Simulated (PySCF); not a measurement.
Consider C₄HF₅ (SMILES F/C=C(/F)C(F)=C(F)F).

```yaml
atoms:
  - { symbol: F, position_ang: [1.2989, 1.4466, -0.7290] }
  - { symbol: C, position_ang: [1.6141, 0.2404, -0.2737] }
  - { symbol: C, position_ang: [0.7163, -0.5633, 0.2970] }
  - { symbol: F, position_ang: [1.1528, -1.7356, 0.7828] }
  - { symbol: C, position_ang: [-0.7113, -0.3245, 0.5045] }
  - { symbol: F, position_ang: [-1.2355, -0.8825, 1.6079] }
  - { symbol: C, position_ang: [-1.5240, 0.3642, -0.3035] }
  - { symbol: F, position_ang: [-1.1569, 0.8964, -1.4516] }
  - { symbol: F, position_ang: [-2.8018, 0.5797, -0.0665] }
  - { symbol: H, position_ang: [2.6562, -0.0168, -0.3905] }
```

Geometry: GFN2-xTB.

Computed with PBE0/pcSseg-1, SCF density, gas phase, non-relativistic (PySCF).

What can the converged electron density and electron localisation function tell about the bonding?

Answer. C–F (1.32 Å): the density is about 2.5 e/Å³ at the midpoint; the ELF peaks at about 0.85 between the atoms, as expected for a shared but strongly polarised pair.
C–C (1.34 Å): ρ at the midpoint is about 2.3 e/Å³; the ELF peaks at about 0.90 between the atoms: a short, multiple covalent bond.
C–C (1.46 Å): the density is about 1.9 e/Å³ at the midpoint; the ELF peaks at about 0.95 between the atoms, as expected for a covalent bond.

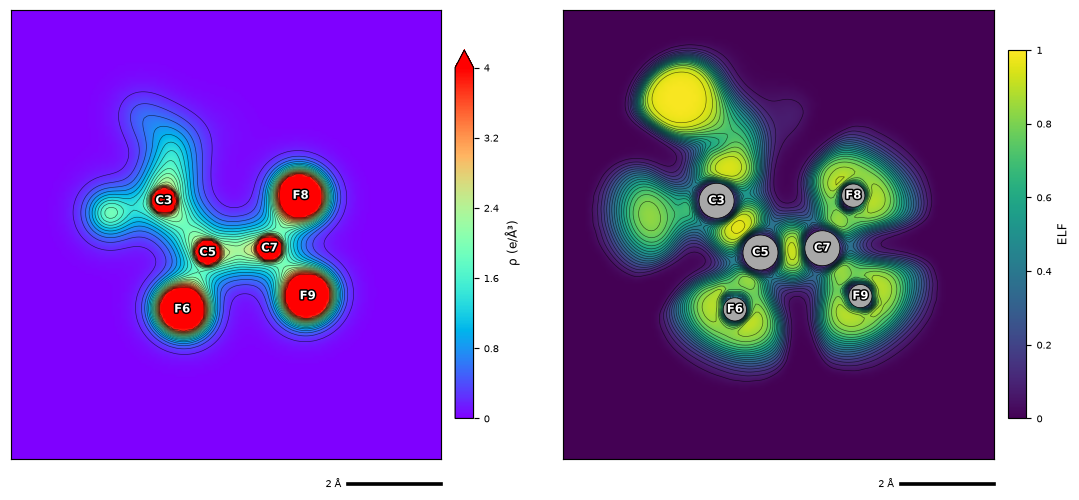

Computed electron density and electron localisation function on the plane of atoms C3, C5 and F6, in this order. Grey discs cover the atomic cores in the ELF map. 

Cost: the PBE0/pcSseg-1 NMR shielding run behind this (10 atoms in its input) took 19 s on one thread of Arm Neoverse V2, with a peak memory of 0.71 GiB. The host was shared, so the time is rough.
